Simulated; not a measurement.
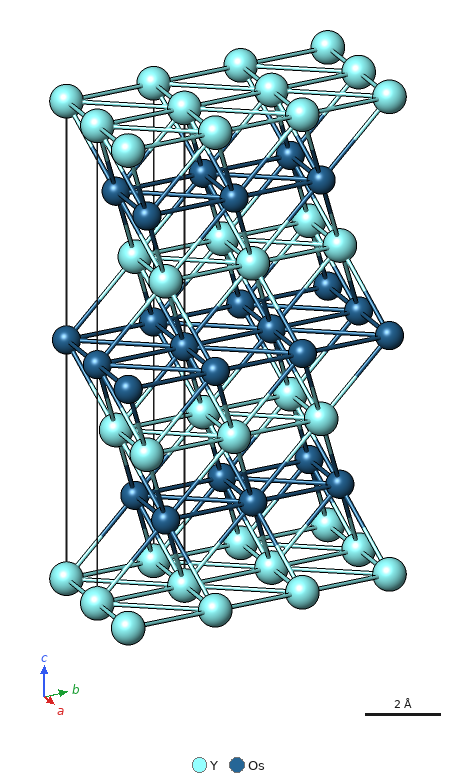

**Figure 1.** The structure as given in the input (ball-and-stick view of the cell 3 times as large as that of the calculation, set on its symmetry axes, repeated 2 × 3 × 1, seen slightly off an axis). An atom can appear more than once, as a periodic image.

## Band-structure calculation of YOs

The run: band-structure calculation of YOs (R-3m, 2 atoms in the cell). Method and program: DFT PBE, scalar-relativistic, plane waves, PAW, no spin polarisation.

The structure was made by a generator, so it may or may not be a known phase. Figures and captions count atoms from 1; the log counts them from 0 in places.

### Input file
```yaml
crystal:
  lattice:
    - [1.6373424941, 0.9453201297, 4.3578762031]
    - [-1.6373424941, 0.9453201297, 4.3578762031]
    - [0.0, -1.8906402595, 4.3578762031]
  atoms:
    - { symbol: "Y", position: [0.0, 0.0, 0.0] }
    - { symbol: Os, position: [0.5, 0.5, 0.5] }
basis:
  ecutwfc: 420
kpoints:
  mp_grid: { grid: [18, 18, 18] }
  band_path:
    path:
      - [[0.0, 0.0, 0.0], [0.5, 0.5, 0.5], [0.80196317, 0.19803683, 0.5]]
      - [[0.5, -0.19803683, 0.19803683], [0.5, 0.0, 0.0], [0.0, 0.0, 0.0], [0.34901841, -0.34901841, 0.0]]
      - [[0.65098159, 0.0, 0.34901841], [0.5, 0.0, 0.5], [0.0, 0.0, 0.0]]
    npoints: 14
hamiltonian:
  xc: pbe
scf:
  occupations: { method: gaussian, width: 0.1 }
  n_extra_bands: 6
output:
  forces: true
  stress: true
  eigenvalues: true
  populations: true
  dos: { projected: true, de: 0.02, nscf_kmesh: { grid: [22, 22, 22] } }
  bader: true
  write_density: true
  write_potential: true
  elf: true
  volumetric_format: npy
```

Machine: 1 thread of Intel Xeon @ 2.50GHz (Skylake/Cascade Lake), 189 GiB of memory available, shared host.

Launch command:
```bash
dft run input.yaml --threads 1 --pin off --max-ram 2560MiB --backend cpu --events-out ev --progress --plain --runs-dir out
```

### Log
```
basis.fft_grid_basis auto: the FFT boxes are laid along the combinations [[1, -1, 0], [0, 1, 0], [0, -1, 1]] of the cell's own vectors, 3.275, 4.750 and 3.275 Å long. The dense box has 24×32×24 points. Along the cell's own vectors, as sized, it would have 32×32×32, 1.78 times as many. Of the 12 symmetry operations that the crystal satisfies within crystal.symmetry.tolerance (time reversal apart; of a slab, those that keep its plane) the dense box along the cell's own vectors carries 12, and the one as laid loses 8 of those. basis.fft_grid_basis: typed keeps the cell's own vectors: state it where this run's energies or levels are differenced outside the engine with another run's, or held beside a run that keeps those vectors. Those combinations have planes normal to reciprocal vector 3, as the cell's own vectors have. Each planar average written beside output.write_density, output.write_potential has a row for each plane of the box: 24. The volumetric files lie along those combinations, not along the cell's own vectors: a cube or XSF file states them, and fields.json those of NumPy files.
scf.n_extra_bands = 6 over 14 filled bands (N_el = 27.0): the run solves 20 bands
Engine: dft, x86_64-unknown-linux-gnu
Pseudopotentials: kind: paw
Pseudopotential: Y, paw, valence charge 11, recommended cutoff 420 eV (normal), Y.paw
Pseudopotential: Os, paw, valence charge 16, recommended cutoff 420 eV (normal), Os.paw
Functional definition: PBE
  parameter kappa = 0.804
  parameter beta = 0.06672455060314922
  exchange = pbe_x(kappa = kappa, mu = beta*pi^2/3)
  correlation = pbe_c(beta = beta)
Crystal: 2 atoms, lattice volume = 40.471 Å³
Basis set: ecut = 420 eV, 795 PW (Γ), FFT grids on a1−a2, a2, −a2+a3, exchange–correlation on 48×64×48 points (8 copies of the dense FFT grid, shifted against one another)
Bands: 20, of which v1, the nominal top of the filled ones, is band 14 counted from 1 (13 counted from 0)
Symmetry: 12 space group operations
Space group: R-3m (ITA 166), of the structure as read, at distance tolerance 3.4e-5 Å
k-points: 580 of 5832
Non-local potential: Y, projectors of the file, l = 0: 3, l = 1: 2, l = 2: 2, l = 3: 1
Non-local potential: Os, projectors of the file, l = 0: 3, l = 1: 2, l = 2: 2, l = 3: 1
PAW form: soft (Blöchl's): semilocal exchange-correlation on the pseudo side does not see the compensation charge
PAW one-centre angular grid: Y, 590 points (default); XC on 64 Gauss nodes
PAW one-centre angular grid: Os, 590 points (default); XC on 64 Gauss nodes
Initial density: superposition of atomic densities (neutral atoms: chi_scale 0, normalization atom), corrected by the library's trained network
Initial wavefunctions: pseudopotential atomic-orbital guess
Functional: x = pbe(κ = 0.804, μ = 0.2195149727645171), c = pbe(β = 0.06672455060314922)
SCF iter   1: F=—  HF=-15232.468959 eV  |F-HF|=—  |Δ(HF+E_count)|=         —  Δρ=4.44e-3  dr2=2.69e-3  ethr=1.77e-3  ⟨swp⟩=4.3  Hψ=46660  notcnv=0
preconditioner: auto → Kerker (q_TF=auto, 2.550 Å⁻¹)  [metal: Δε(μ)=0.010 eV  Ē_g=13.035 eV  σ=0.100 eV  W_gap=0.05  n_scr=14 (ndim 8)  ℏωp=24.1 eV  f_vac=0.000  D(μ)=1.17/eV (n_scr^D=8)]
SCF iter   2: F=—  HF=-15232.470140 eV  |F-HF|=—  |Δ(HF+E_count)|=   1.18e-3  Δρ=2.55e-3  dr2=1.03e-3  ethr=9.96e-6  ⟨swp⟩=2.0  Hψ=19128  notcnv=0
SCF iter   3: F=—  HF=-15232.470180 eV  |F-HF|=—  |Δ(HF+E_count)|=   4.03e-5  Δρ=2.75e-4  dr2=2.34e-5  ethr=3.81e-6  ⟨swp⟩=1.6  Hψ=13395  notcnv=0
SCF iter   4: F=—  HF=-15232.470180 eV  |F-HF|=—  |Δ(HF+E_count)|=   4.51e-8  Δρ=8.30e-5  dr2=2.11e-6  ethr=8.66e-8  ⟨swp⟩=2.2  Hψ=15396  notcnv=0
iter 5 did not close the SCF: its close was put off for the readings that it lacked (scf_convergence_deferred on its scf_iter line)
SCF iter   5: F=-15232.470180 eV  HF=-15232.470180 eV  |F-HF|=3.77e-8  |Δ(HF+E_count)|=   6.26e-9  Δρ=1.51e-5  dr2=9.14e-8  ethr=7.81e-9  ⟨swp⟩=1.6  Hψ=13227  notcnv=0
SCF iter   6: F=-15232.470180 eV  HF=-15232.470180 eV  |F-HF|=1.64e-9  |Δ(HF+E_count)|=   3.39e-9  Δρ=3.11e-6  dr2=4.15e-9  ethr=3.39e-10  ⟨swp⟩=8.6  Hψ=64343  notcnv=0
SCF 1 converged in 6 iterations: F = -15232.470180 eV  dr2 = 4.15e-9
  greatest PAW one-centre occupation: 1.000 electrons in one spin orbital (limit 2), on the Os atom at site 1 (counted from 0), in its partial waves of l = 0
```

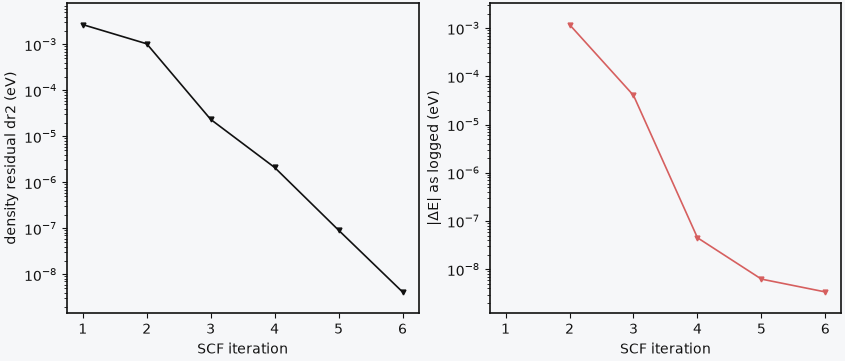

**Figure 2.** Convergence of the self-consistent field: density residual dr2 and size of the energy change against the SCF iteration. The residual falls at every step.

```
NSCF: frozen V_eff on 101 k-points
NSCF: frozen V_eff on 1024 k-points
SCF converged after 6 iterations
Free energy (F): -15232.470180 eV
Harris-Foulkes:  -15232.470180 eV  (|F-HF|=1.64e-9)
Internal energy: -15232.464310 eV  (E = F + TS)
E sigma→0 (E₀):  -15232.467245 eV
Entropy (-TS):   -0.005870 eV (-2.935 meV/atom)
Fermi energy:    16.132386 eV
--- Per-component energies (eV) ---
  E_band       = -239.389075
  E_kinetic    = 873.209785
  E_local      = -1702.975047  (includes V_loc(G=0)·N_el)
  E_nonlocal   = 48.803401
  E_hartree    = 644.570634
  E_xc         = -440.903235
  E_vxc        = -484.213260  (∫ρ·V_xc dr)
  E_paw        = -11837.471395  (= ΣΔE_a)
  E_vpaw       = -263.356903  (= ΣTr[D̂ρ^β])
  E_aug_tail   = -0.000072  (compensation charges beyond the density's cutoff)
  E_ewald      = -2817.698381
  E_smearing   = -0.005870  (= −TS)
  E_closure    = -0.000000  (closes the sum)
  Σ components = -15232.470180   (vs F -15232.470180, Δ=0.00e0)
--- Forces (eV/Å), atoms counted from 1 ---
  atom   1  Y      0.00000000    -0.00000000    -0.00000000
  atom   2  Os     0.00000000    -0.00000000    -0.00000000
  max |Σ_I F_I| component: 6.31e-29 eV/Å
--- Stress (GPa, compression-positive) ---
       -0.010658       0.000000       0.000000
        0.000000      -0.010658      -0.000000
        0.000000      -0.000000      -0.010391
  P = ⅓ Tr σ = -0.0106 GPa (-0.106 kbar)
--- Band table (eV; the first three rows and the last of 580) ---
  k-point 0: bands = ["-69.0552", "-28.5150", "-28.5150", "-28.3994", "-25.4860", "-5.5112", "-5.1262", "-5.1262", "9.5236", "12.4608", "14.4129", "14.4129", "14.9299", "14.9299", "18.5426", "19.6555", "20.1614", "20.1614", "23.2684", "23.2684"]
  k-point 1: bands = ["-69.0551", "-28.5185", "-28.5158", "-28.3990", "-25.4813", "-5.5088", "-5.1619", "-5.1341", "9.6153", "12.5301", "14.3817", "14.4615", "14.8823", "14.9600", "18.5477", "19.5022", "20.0373", "20.2149", "23.1419", "23.4470"]
  k-point 2: bands = ["-69.0547", "-28.5285", "-28.5182", "-28.3979", "-25.4678", "-5.5019", "-5.2636", "-5.1569", "9.8846", "12.7294", "14.2876", "14.6020", "14.7662", "15.0489", "18.4885", "19.1715", "19.7425", "20.3768", "22.7976", "23.8983"]
  k-point 579: bands = ["-69.0552", "-28.5150", "-28.5150", "-28.4250", "-25.4455", "-5.6526", "-5.1389", "-5.1389", "11.3227", "13.0473", "14.8597", "14.8874", "14.8874", "15.9334", "15.9334", "18.4942", "18.4942", "18.5519", "21.1052", "21.1052"]
--- Löwdin populations: 2 sites ---
  site symbol       q [e]
     0      Y     10.9664
     1     Os     15.8883
  spilling = 0.005382 (of n_electrons = 27.000000)
--- Bader charges: 2 sites ---
  site symbol  charge [e]  shift [e]
     0      Y      1.2916     0.0000
     1     Os     -1.2916     0.0000
  estimated error of the sums over rays = 4.0e-4 e
```

### File bader_charges.tsv
```
# site	symbol	x_ang	y_ang	z_ang	partial_charge_e	electrons	volume_ang3	relative_density_drop	shared_charge_e	partial_wave_shift_e
# quadrature_error_electrons = 4.0e-4
0	Y	0.0000	0.0000	0.0000	1.29165	37.70835	15.09	-	1.29165	0.00000
1	Os	0.0000	0.0000	6.5368	-1.29165	77.29165	25.38	-	-1.29165	0.00000
```

### File populations.tsv
```
# site	symbol	l	j	q
# orbitals = lowdin
# n_electrons = 27.000000
# spilling = 0.005382
0	Y	0_4S	-	1.949025
0	Y	0_5S	-	0.670563
0	Y	1_4P	-	5.950316
0	Y	2_4D	-	2.396472
1	Os	0_5S	-	1.970874
1	Os	0_6S	-	0.825394
1	Os	1_5P	-	5.973462
1	Os	2_5D	-	7.118570
```

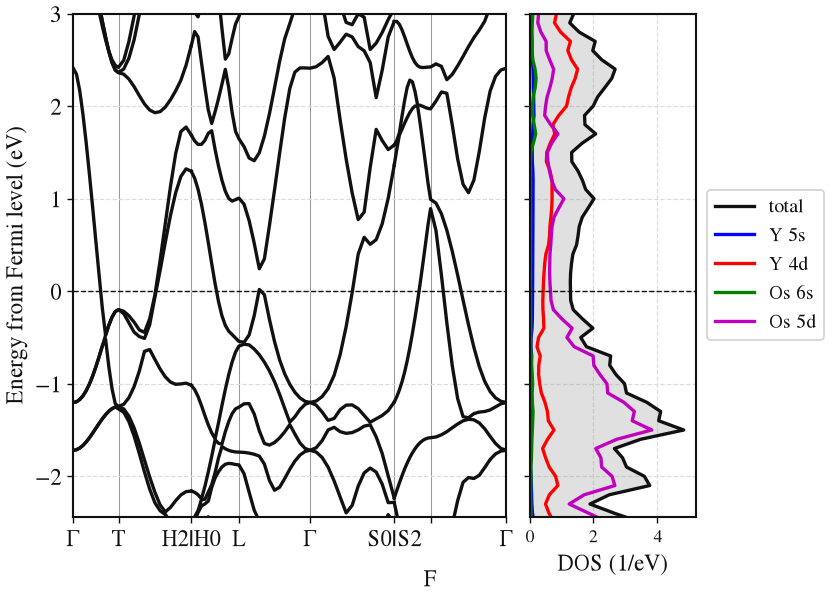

**Figure 3.** Band structure along Γ–T–H2|H0–L–Γ–S0|S2–F–Γ and density of states (projected on Löwdin-orthogonalised atomic shells), with energies from the Fermi level. Bands cross the Fermi level: a metal at this level of theory.

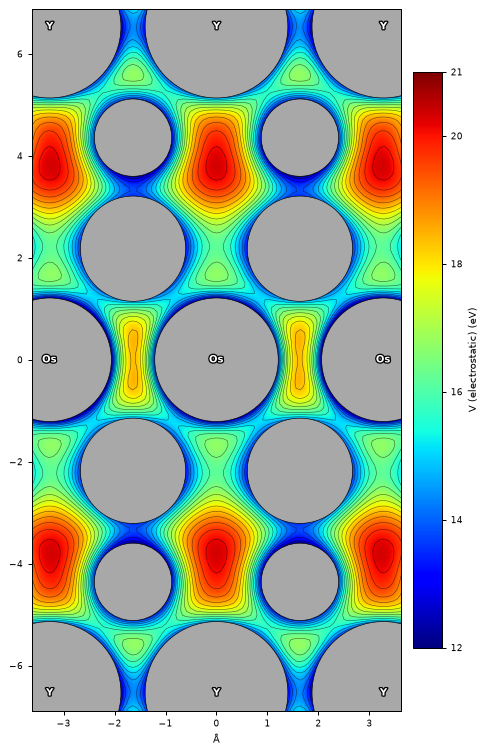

**Figure 4.** Electrostatic potential energy of an electron on the (100) plane of the conventional cell. Grey discs, where drawn, cover atomic cores. Outside the cores the potential energy rises away from the atoms and is highest about 2.0 Å from the nearest atoms; outside the discs it spans about 8 eV, and its zero is arbitrary. Core electrons are frozen (PAW), so the fields are smoothed inside the atomic spheres.

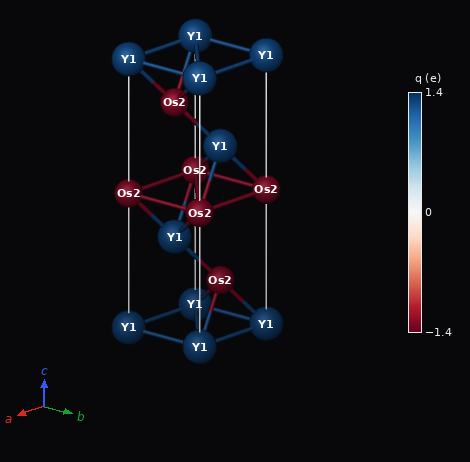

**Figure 5.** Bader charges, as the colour of each atom (ball-and-stick view of the cell 3 times as large as that of the calculation, set on its symmetry axes, seen at an oblique angle; atoms are numbered from 1 in the order of the input). By element: Y +1.29 and Os −1.29 e.

### Summary

| quantity | value |
| --- | --- |
| outcome | converged |
| space group (tolerance 0.01 Å) | R-3m (166) |
| electrons treated | 27 |
| free energy | −15232.4702 eV |
| Fermi energy | 16.132 eV |
| gap on the k-point mesh | none (metallic) |
| pressure | −0.01 GPa |
| largest force (length of the vector) | under 0.001 eV/Å |
| wall time | 2.2 min |
| peak memory | 0.81 GiB |

Spin–orbit coupling is left out, which matters for Os.
